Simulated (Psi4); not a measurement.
**TiHCl3O (SMILES Cl[Ti](Cl)(Cl)O) at r2SCAN/def2-SVP**

What is the energy change on altering one bond length of TiHCl3O at r2SCAN/def2-SVP? 

Program for the calculation: Psi4 1.11.

14 further runs of the same task are left out: 12 that didn't finish, 2 set aside as unsound or not needed.

### 1 The structure to begin with

TiHCl3O: 6 atoms, total charge 0, spin state singlet. SMILES: `Cl[Ti](Cl)(Cl)O`. The shape is that of a PBE0-D4/def2-TZVP optimisation.

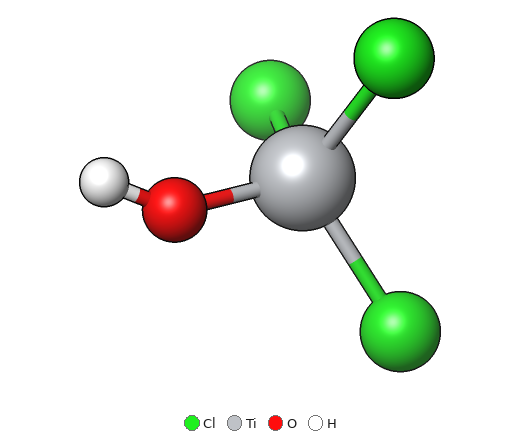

Viewed from a chosen angle; chlorine green, titanium light grey, oxygen red, hydrogen white.

### 2 The energy at r2SCAN/def2-SVP

Contents of calc.inp:

```
memory 2200 MB

molecule mol {
  0 1
  Cl
  Ti 1 R2
  Cl 2 R3 1 A3
  Cl 2 R4 3 A4 1 D4
  O 2 R5 3 A5 1 D5
  H 5 R6 2 A6 3 D6

  R2 = 2.178993
  R3 = 2.178883
  A3 = 108.52943
  R4 = 2.17971
  A4 = 110.27077
  D4 = -120.8943
  R5 = 1.744728
  A5 = 109.12654
  D5 = 118.83634
  R6 = 0.957836
  A6 = 146.86831
  D6 = -58.12783
  symmetry c1
  no_reorient
  no_com
}

set {
  basis def2-SVP
  puream true
  e_convergence 1e-09
  d_convergence 1e-08
  scf_type pk
  dft_radial_points 99
  dft_spherical_points 590
}

result, w = energy("r2scan", return_wfn=True)
```

Launch:

```bash
$ psi4 -n 1 calc.inp calc.out
```

calc.out:

```text
[...]
  Running in c1 symmetry.
[...]
  Nuclear repulsion =  537.727189304694207
[...]
  Multiplicity = 1
[...]
  Nalpha       = 41
  Nbeta        = 41
[...]
    Number of basis functions: 104
[...]
   @RKS iter   1: -2305.11461287594739   -3.59019e-01   8.29104e-03 DIIS/ADIIS
[...]
   @RKS iter  13: -2305.42894379540439   -1.00044e-11   9.64597e-09 DIIS
[...]
    Orbital Energies [Eh]
    ---------------------
    Doubly Occupied:
       1A   -178.546481     2A   -101.175793     3A   -101.175609
       4A   -101.172898     5A    -19.867078     6A    -19.013745
       7A    -16.568597     8A    -16.568061     9A    -16.567968
      10A     -9.377094    11A     -9.376919    12A     -9.374239
      13A     -7.123077    14A     -7.122908    15A     -7.120335
      16A     -7.120322    17A     -7.120167    18A     -7.120027
      19A     -7.119846    20A     -7.117555    21A     -7.116997
      22A     -2.403178    23A     -1.526643    24A     -1.520010
      25A     -1.519570    26A     -0.963916    27A     -0.778575
      28A     -0.771199    29A     -0.769249    30A     -0.511861
      31A     -0.368901    32A     -0.367349    33A     -0.365778
      34A     -0.354967    35A     -0.353739    36A     -0.336042
[...]
  @RKS Final Energy: -2305.42894379540439
   => Energetics <=
    Nuclear Repulsion Energy =            537.7271893046942068
    One-Electron Energy =               -4245.8425650029166718
    Two-Electron Energy =                1538.3615371714258799
    DFT Exchange-Correlation Energy =    -135.6751052686076946
    Empirical Dispersion Energy =           0.0000000000000000
    VV10 Nonlocal Energy =                  0.0000000000000000
    Total Energy =                      -2305.4289437954043933
[...]
 Multipole Moments:
 ------------------------------------------------------------------------------------
     Multipole            Electronic (a.u.)      Nuclear  (a.u.)        Total (a.u.)
 ------------------------------------------------------------------------------------
 L = 1.  Multiply by 2.5417464519 to convert [e a0] to [Debye]
 Dipole X            :          1.6337293           -2.6969168           -1.0631876
 Dipole Y            :         -0.7458349            0.9690992            0.2232643
 Dipole Z            :         -0.5394032            0.7100349            0.1706316
 Magnitude           :                                                    1.0996954
[...]
```

Wall time 46 s (1 thread of Intel Xeon Platinum 8259CL at 2.50GHz (Skylake/Cascade Lake), shared host); peak memory 1 GiB.

### 3 The distorted shape: energy and forces at r2SCAN/def2-SVP

Contents of calc.in:

```
memory 2.2 GB

molecule system {
  0 1
  Cl    -2.868195    -1.218421     2.524392
  Ti    -0.080580    -0.347470    -0.093680
  Cl     1.757320    -1.362960     0.488070
  Cl    -0.693400    -0.978720    -2.087950
  O      0.191890     1.375840    -0.087440
  H      0.454040     2.144630     0.420190
  symmetry c1
  no_reorient
  no_com
}

set globals {
  basis                     def2-SVP
  puream                    true
  e_convergence             1e-09
  d_convergence             1e-06
  scf_type                  pk
  dft_radial_points         99
  dft_spherical_points      590
  maxiter                   150
  orbital_optimizer_package ooo
}

energy_value = gradient('r2scan')
```

Launch:

```bash
$ psi4 -i calc.in -o calc.out -n 1
```

calc.out:

```text
[...]
  Running in c1 symmetry.
[...]
  Nuclear repulsion =  463.506170961018768
[...]
  Multiplicity = 1
[...]
  Nalpha       = 41
  Nbeta        = 41
[...]
    Number of basis functions: 104
[...]
   @RKS iter   1: -2304.77851828202847   -2.30478e+03   9.25197e-03 ADIIS+DIIS
[...]
   @RKS iter  51: -2305.28552248639562    0.00000e+00   5.26052e-07 Converged
[...]
    Orbital Energies [Eh]
    ---------------------
    Doubly Occupied:
       1A   -178.587668     2A   -101.213806     3A   -101.210772
       4A   -101.080028     5A    -19.903636     6A    -19.053229
       7A    -16.605992     8A    -16.604742     9A    -16.604456
      10A     -9.414812    11A     -9.411837    12A     -9.276652
      13A     -7.160703    14A     -7.158349    15A     -7.157884
      16A     -7.157628    17A     -7.155395    18A     -7.154467
      19A     -7.026459    20A     -7.018808    21A     -7.018218
      22A     -2.442345    23A     -1.567305    24A     -1.559032
      25A     -1.555460    26A     -1.000864    27A     -0.810987
      28A     -0.804861    29A     -0.658252    30A     -0.548250
      31A     -0.405241    32A     -0.400819    33A     -0.394638
      34A     -0.386710    35A     -0.367828    36A     -0.353314
[...]
  @RKS Final Energy: -2305.28552248638653
   => Energetics <=
    Nuclear Repulsion Energy =            463.5061709610187677
    One-Electron Energy =               -4096.7389580879416826
    Two-Electron Energy =                1463.5301811137539971
    DFT Exchange-Correlation Energy =    -135.5829164732172671
    Empirical Dispersion Energy =           0.0000000000000000
    VV10 Nonlocal Energy =                  0.0000000000000000
    Total Energy =                      -2305.2855224863865260
[...]
 Multipole Moments:
 ------------------------------------------------------------------------------------
     Multipole            Electronic (a.u.)      Nuclear  (a.u.)        Total (a.u.)
 ------------------------------------------------------------------------------------
 L = 1.  Multiply by 2.5417464519 to convert [e a0] to [Debye]
 Dipole X            :         59.4675602          -57.5540186            1.9135416
 Dipole Y            :        105.4150609         -103.9627291            1.4523318
 Dipole Z            :        -26.4764522           25.2777590           -1.1986932
 Magnitude           :                                                    2.6847299
[...]
  -Total Gradient:
     Atom            X                  Y                   Z
    ------   -----------------  -----------------  -----------------
       1       -0.020038807168    -0.006718488522     0.018513286991
       2        0.009475331425     0.001307678905    -0.009364771860
       3        0.006463683657    -0.002276575566    -0.000236770062
       4       -0.000468259291    -0.001427225448    -0.006340815687
       5        0.009800726994     0.018725725346     0.001655882851
       6       -0.005008589566    -0.009491788057    -0.004732374344
[...]
```

It took 2.8 min on 1 thread of Intel Xeon Platinum 8259CL at 2.50GHz (Skylake/Cascade Lake), shared host; peak memory 0.97 GiB.

### 4 What came out

At r2SCAN/def2-SVP:

```
                                                           quantity           value
                                          first shape: total energy  -2305.42894 Eh
                                         first shape: dipole moment          2.80 D
                                           first shape: HOMO energy        -8.14 eV
                                           first shape: LUMO energy        -4.07 eV
                                         first shape: HOMO–LUMO gap         4.07 eV
                                      distorted shape: total energy  -2305.28552 Eh
                                     distorted shape: dipole moment          6.82 D
                                       distorted shape: HOMO energy        -5.59 eV
                                       distorted shape: LUMO energy        -5.48 eV
                                     distorted shape: HOMO–LUMO gap         0.11 eV
                          distorted shape: largest force on an atom      1.445 eV/Å
energy change with the Cl1–Ti2 bond stretched from 2.179 to 3.922 Å        3.903 eV
```

In words: One bond (distorted shape) is far stretched, which a spin-restricted single reference describes badly; a broken-symmetry solution may lie lower. With the Cl1–Ti2 bond stretched from 2.179 to 3.922 Å the energy rises by 3.90 eV (90 kcal/mol). The first shape isn't relaxed at this level, so the change isn't measured from a minimum. A restricted reference can't describe the breaking bond well at this length.
